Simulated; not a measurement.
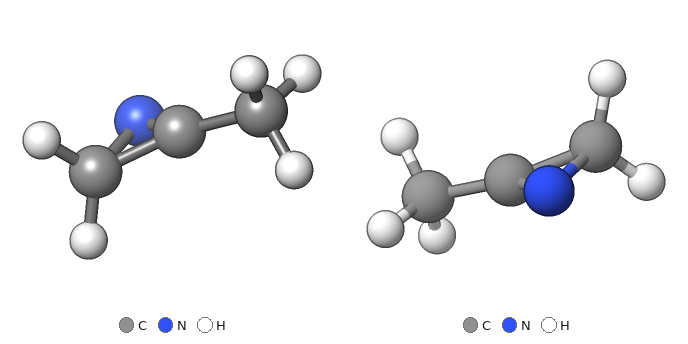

Two views of one molecule.

The computed structure is the end point of a PBE0-D4/def2-TZVP optimisation. No frequency run is at hand to confirm it as a minimum.

What does the picture show?

The molecule is C3H5N. The point group is Cs. Coordination, clear cases only: 1 C tetrahedral.

The parts below concern this one geometry. Atoms keep their numbers from picture to picture.

## Geometry

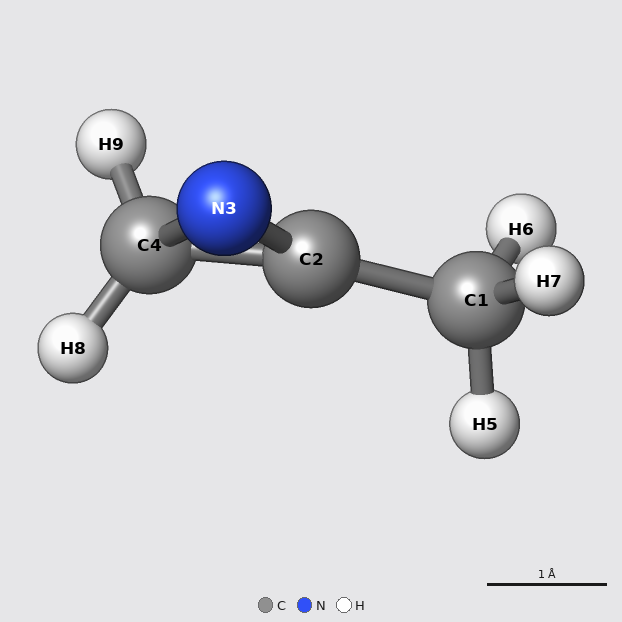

The atoms are numbered. No frequency run is at hand to confirm it as a minimum.

Estimate the angles C2–C1–H5, C2–C1–H7, C1–C2–N3, C1–C2–C4, N3–C2–C4, C2–N3–C4, C2–C4–N3, C2–C4–H8, N3–C4–H8.

```tsv
angle	degrees
C2–C1–H5	109.9
C2–C1–H7	110.7
C1–C2–N3	141.2
C1–C2–C4	150.2
N3–C2–C4	68.6
C2–N3–C4	61.8
C2–C4–N3	49.6
C2–C4–H8	120.8
N3–C4–H8	116.5
```

## Dipole moment

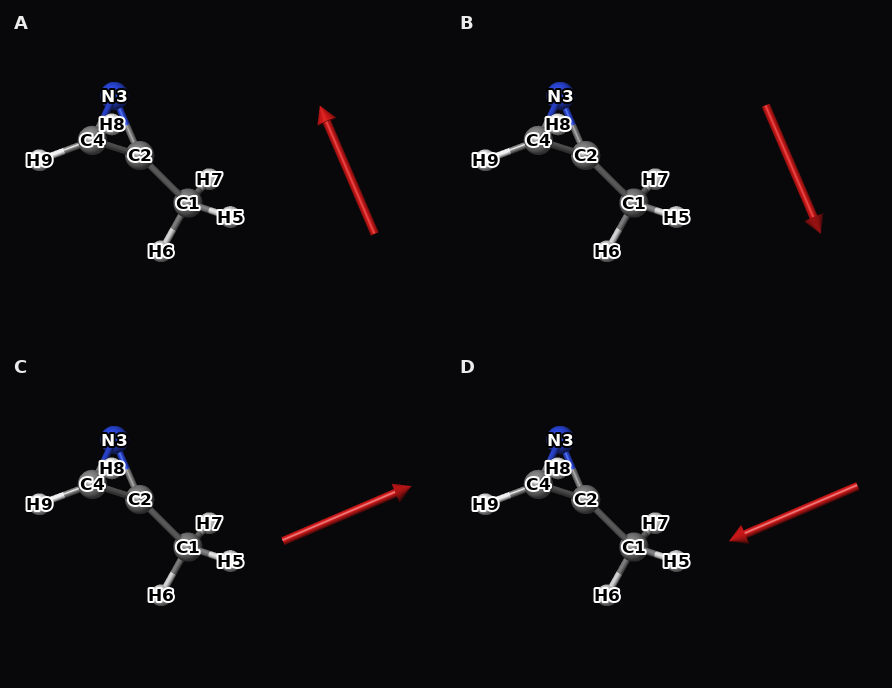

The same molecule four times, each with an arrow. No frequency run is at hand to confirm it as a minimum. Method: RKS PBE0-D4/def2-TZVP.

Which arrow points along the dipole moment, from the negative to the positive end?

Answer. B. The dipole moment is 2.74 D; it points from the side of N3 to the side of H5, H6 (the outermost atoms at the two ends).

## Electronic properties

No frequency run is at hand to confirm it as a minimum. Level of theory: RKS PBE0-D4/def2-TZVPP.

What is the dispersion correction?

Answer. −10.5 kJ/mol.

Estimate the HOMO energy (Kohn–Sham orbital).

Answer. −7.61 eV.

What is the LUMO energy (Kohn–Sham orbital)?

Answer. 0.03 eV.

## Charges

The questions are on Mulliken charges. No frequency run is at hand to confirm it as a minimum. Method: RKS PBE0-D4/def2-TZVP.

Which atom carries the highest charge (most positive or least negative)?

Answer. H5, H6 (0.15 e).

And the lowest?

Answer. C1 (−0.31 e).

List the Mulliken charges.

```json
{"atom": "C1", "value (e)": "−0.31"}
{"atom": "C2", "value (e)": "0.02"}
{"atom": "N3", "value (e)": "−0.18"}
{"atom": "C4", "value (e)": "−0.19"}
{"atom": "H5", "value (e)": "0.15"}
{"atom": "H6", "value (e)": "0.15"}
{"atom": "H7", "value (e)": "0.14"}
{"atom": "H8", "value (e)": "0.11"}
{"atom": "H9", "value (e)": "0.11"}
```

Mulliken values depend strongly on the basis set and can even reverse the polarity of a bond.

Wall times with 9 atoms in the input: PBE0-D4/def2-TZVPP, 3 s; PBE0-D4/def2-TZVP, 21 s. They ran on 2 threads of Arm Neoverse V1. Launch command: `dft run in.yaml --threads 2 --pin off --events-out ev --progress --plain --max-ram 4352MiB`. This isn't a like-for-like benchmark. The hosts were shared with other jobs. The program was a development build.
